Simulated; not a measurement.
The U³¹⁺ ion; electrons: [Kr] 4d10 4f14 7d1 (7d3/2: 1). Theory: Dirac Kohn-Sham, PBE, spin-unpolarised, spherical densities, finite nucleus (computed with the in-house radial solver).

```
Z 92
configuration [Kr] 4d10 4f14 7d1
relativity Dirac
functional pbe,pbe
spin unpolarised
j_filling energy
nucleus finite rms 5.8571 fm
c 137.035999084
```

Wanted: the large and small radial components of the 4f5/2 spinor.

The spinor has κ = 3: the large component has l = 3 and 0 radial nodes, the small one has l = 2. The small component carries 0.26 % of the norm; ⟨r⟩ = 0.336 bohr and the eigenvalue is −1251 eV.

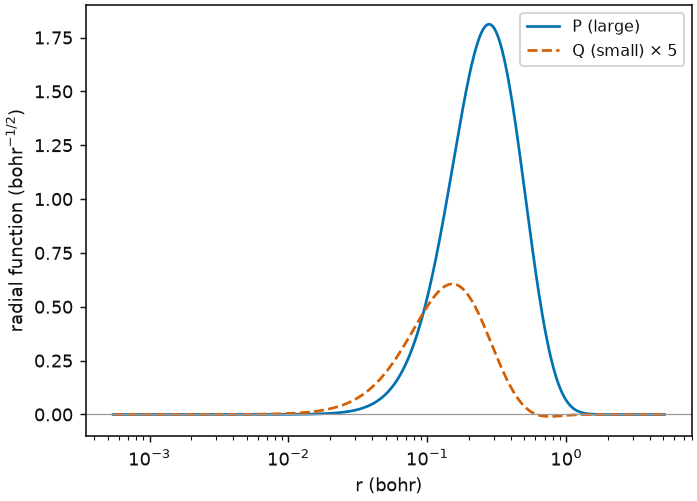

Time and hardware: the run behind this took 0.14 s (wall time) on one thread (processor not recorded).
